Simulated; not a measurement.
**Single-point calculation, with input and output: Pb**

- system: Pb (Pm-3m, 1 atom in the cell)
- method: DFT, PBEsol, all-electron LAPW

The run did not end well.

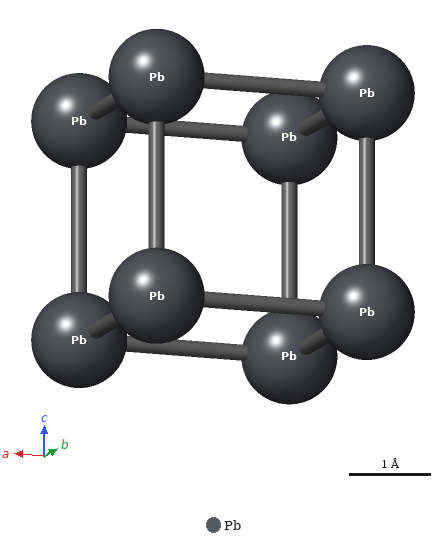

The structure as given in the input (ball-and-stick view of the cell of the calculation, seen at an oblique angle). An atom can appear more than once, as a periodic image. Near neighbours in the periodic cell (some may lie outside the picture): Pb has 6 Pb at 2.80 Å.

## Input
```yaml
crystal:
  lattice:
    - [2.7972976906, 0.0, 0.0]
    - [0.0, 2.7972976906, 0.0]
    - [0.0, 0.0, 2.7972976906]
  atoms:
    - { symbol: Pb, position: [0.0, 0.0, 0.0] }
  symmetry: { detect: false }
kpoints:
  mp_grid: { grid: [13, 13, 13] }
scf:
  occupations: { method: methfessel_paxton, width: 0.15 }
hamiltonian:
  xc: pbesol
  pseudopotentials: { kind: all_electron, lapw: { basis_error: 0.001 } }
output:
  forces: true
  stress: true
  eigenvalues: true
  populations: true
```

Hardware: 1 thread of Arm Neoverse V1, 112 GiB of memory available, shared host.

Run as:
```bash
dft run input.yaml --threads 1 --pin off --max-ram 2048MiB --backend cpu --events-out ev --progress --plain --runs-dir out
```

## The program's output
```
Pb: projections on atomic orbitals take those of the free atom 1s2 2s2 2p6 3s2 3p6 3d10 4s2 4p6 4d10 4f14 5s2 5p6 5d10 6s2 6p2, of charge +0.00 (hamiltonian.pseudopotentials.projection_atoms)
LAPW: plane waves up to 8.399 Å⁻¹, error target 1.0e-3 eV per atom; small_component_spin mean_spin; Pb in spheres of 1.399 Å, 36 of its electrons in bands, Dirac shells [] (how accurate: hamiltonian.pseudopotentials.lapw.basis_error, Limitations)
Engine: dft, aarch64-unknown-linux-gnu
Pseudopotentials: kind: all_electron
Pseudopotential: Pb, LAPW, valence charge 36, lapw/all_electron/scalar/gaussian/Pb, Koelling and Harmon's equation, gaussian nucleus
Functional definition: PBEsol
  exchange = pbesol_x
  correlation = pbesol_c
Crystal: 1 atoms, lattice volume = 21.889 Å³
Basis set: ecut = 268.7899915605117 eV, 203 PW (Γ), exchange–correlation at level 2
Bands: 22, of which v1, the nominal top of the filled ones, is band 18 counted from 1 (17 counted from 0)
Symmetry: 1 space group operations
k-points: 1099 of 2197 (time reversal used)
Non-local potential: Pb, projectors of the file, none
Initial density: superposition of atomic densities (chi_scale 0.1, normalization cell)
Initial wavefunctions: plane waves of lowest kinetic energy (no species holds an atomic orbital)
Functional: x = pbesol(κ = 0.804, μ = 0.12345679012345678), c = pbesol(β = 0.046)
iter 1 solved again at ethr=5.30e-5 eV; its pass at ethr=1.00e-1 eV (dr2=1.91e-2 eV) is discarded
SCF iter   1: F=—  HF=-567914.044072 eV  |F-HF|=—  |Δ(HF+E_count)|=         —  Δρ=1.21e-2  dr2=1.91e-2  ethr=5.30e-5  ⟨swp⟩=3.2  Hψ=158239  notcnv=0
preconditioner: auto → none  [metal: Δε(μ)=0.051 eV  Ē_g=21.950 eV  σ=0.150 eV  W_gap=0.28  n_scr=6 (ndim 8)  ℏωp=29.7 eV  f_vac=0.020  D(μ)=0.57/eV (n_scr^D=0)  sad-step TF]
SCF iter   2: F=—  HF=-567914.017134 eV  |F-HF|=—  |Δ(HF+E_count)|=   2.69e-2  S|Δr|=    0.00e0  Δρ=8.23e-3  dr2=1.30e-2  ethr=5.30e-5  ⟨swp⟩=2.0  Hψ=68243  notcnv=0
SCF iter   3: F=—  HF=-567914.015517 eV  |F-HF|=—  |Δ(HF+E_count)|=   1.62e-3  S|Δr|=    0.00e0  Δρ=3.48e-3  dr2=2.17e-3  ethr=3.61e-5  ⟨swp⟩=2.0  Hψ=68243  notcnv=0
iter 4 solved again at ethr=3.72e-8 eV; its pass at ethr=6.02e-6 eV (dr2=1.34e-5 eV) is discarded
SCF iter   4: F=—  HF=-567914.015388 eV  |F-HF|=—  |Δ(HF+E_count)|=   1.29e-4  S|Δr|=    0.00e0  Δρ=2.67e-4  dr2=1.34e-5  ethr=3.72e-8  ⟨swp⟩=2.0  Hψ=117803  notcnv=0
```

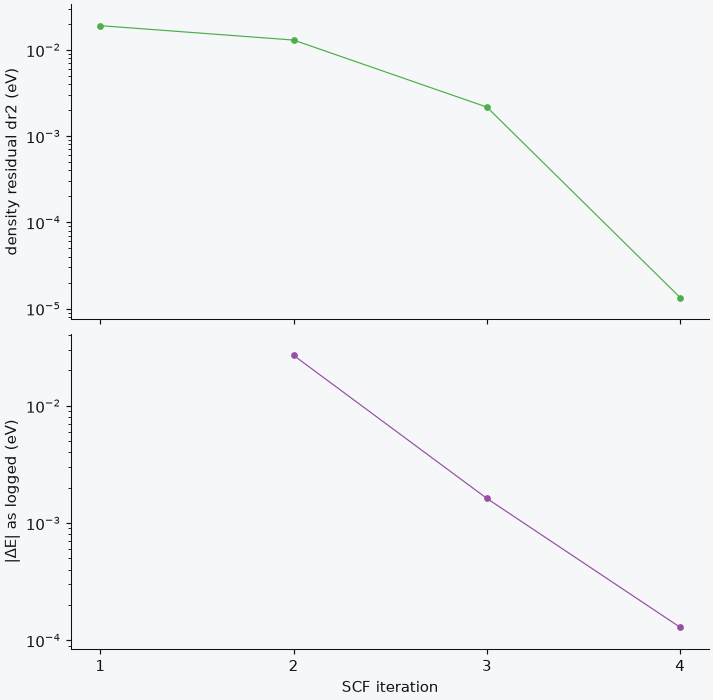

Convergence of the self-consistent field: density residual dr2 and size of the energy change against the SCF iteration. The run ended after 4 iterations.

## Outcome

```json
{"quantity": "outcome", "value": "stopped at the time limit"}
{"quantity": "space group (tolerance 0.01 Å)", "value": "Pm-3m (221)"}
{"quantity": "wall time", "value": "2.2 min"}
{"quantity": "peak memory", "value": "1.2 GiB"}
```

## Diagnosis

Settings chosen away from the usual ones: scf.occupations.method = "methfessel_paxton", scf.occupations.width = 0.15, crystal.symmetry = {"detect": false}. The run was cut off by its time limit, so the output is incomplete.
